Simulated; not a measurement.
System: Sn₃As, space group Im-3m (No. 229) (cell built by us, not taken from a database).

Structure:
```yaml
crystal:
  lattice:
    - [-3.00336, 3.00336, 3.00336]
    - [3.00336, -3.00336, 3.00336]
    - [3.00336, 3.00336, -3.00336]
  atoms:
    - { symbol: Sn, position: [0.00000, 0.50000, 0.50000] }
    - { symbol: Sn, position: [0.50000, 0.00000, 0.50000] }
    - { symbol: Sn, position: [0.50000, 0.50000, 0.00000] }
    - { symbol: As, position: [0.00000, 0.00000, 0.00000] }
```

Method: elastic stress-strain coefficients at zero temperature from small strains of the given cell, Voigt order xx yy zz yz xz xy, Cartesian axes of the cell vectors; plane waves with PAW datasets, Γ-centred k mesh. Level: PBE, no spin polarisation.

```json
{"setting": "wave cutoff", "value": "420 eV"}
{"setting": "k mesh", "value": "12×12×12"}
{"setting": "occupations", "value": "Fermi–Dirac"}
{"setting": "smearing width", "value": "0.15 eV"}
{"setting": "ions", "value": "relaxed"}
{"setting": "strain amplitude", "value": "0.005"}
```

Describe the result: the Young's modulus as a surface whose radius and colour give its value in each direction.

Over all directions E runs from 30 to 130 GPa, a ratio of 4.4, a strong anisotropy. E is 130 GPa along x, y and z alike, and 30 GPa along the body diagonal x + y + z. The Hill averages are K = 53 GPa and G = 23 GPa, Poisson's ratio 0.31; K/G = 2.29, above Pugh's empirical 1.75, a sign of ductile behaviour in a metal.

Stiffness matrix C (GPa), Voigt order:
```json
{"": "xx", "xx": "132.4", "yy": "12.9", "zz": "12.9", "yz": "0.0", "xz": "0.0", "xy": "0.0"}
{"": "yy", "xx": "12.9", "yy": "132.4", "zz": "12.9", "yz": "0.0", "xz": "0.0", "xy": "0.0"}
{"": "zz", "xx": "12.9", "yy": "12.9", "zz": "132.4", "yz": "0.0", "xz": "0.0", "xy": "0.0"}
{"": "yz", "xx": "0.0", "yy": "0.0", "zz": "0.0", "yz": "10.6", "xz": "0.0", "xy": "0.0"}
{"": "xz", "xx": "0.0", "yy": "0.0", "zz": "0.0", "yz": "0.0", "xz": "10.6", "xy": "0.0"}
{"": "xy", "xx": "0.0", "yy": "0.0", "zz": "0.0", "yz": "0.0", "xz": "0.0", "xy": "10.6"}
```

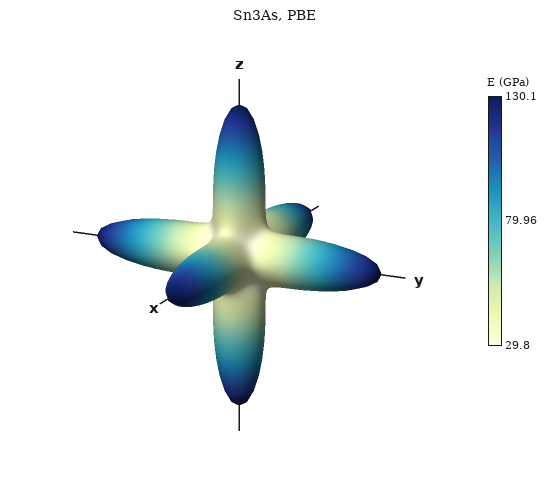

Caveats: cell is a saddle point at the zone centre; metal sensitive to the k mesh.

Time and hardware: a run of the PBE elastic-constant calculation behind this (4 atoms in its input) needed 4.4 min of wall time on one thread of Arm Neoverse V1, with a peak memory of 1 GiB. Launch command: `dft run input.yaml --threads 1 --pin off --max-ram 2560MiB --backend cpu --events-out ev --progress --plain --runs-dir out`. The host was shared, and the program was a development build.
